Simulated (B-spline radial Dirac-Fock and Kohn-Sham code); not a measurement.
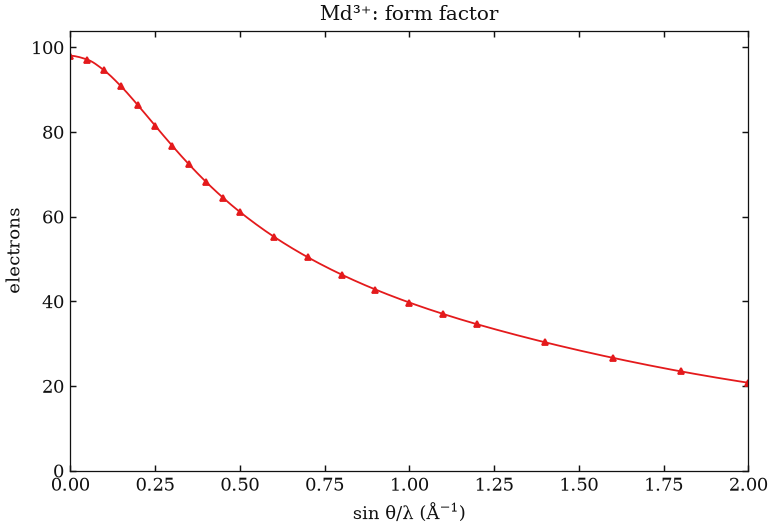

The X-ray form factor f against sin θ/λ. It refers to the ion Md³⁺ ([Rn] 5f11 6d1), which is not the ground configuration. Computed with a radial B-spline solver: the spherical Dirac–Fock density (average of configuration).

Describe what the figure shows.

f starts at 98, the number of electrons, falls to half near sin θ/λ = 0.73 Å⁻¹, and is 61.1 at sin θ/λ = 0.50 Å⁻¹ and 39.7 at sin θ/λ = 1.00 Å⁻¹. The initial fall is set by Σ⟨r²⟩ = 50.2 bohr².
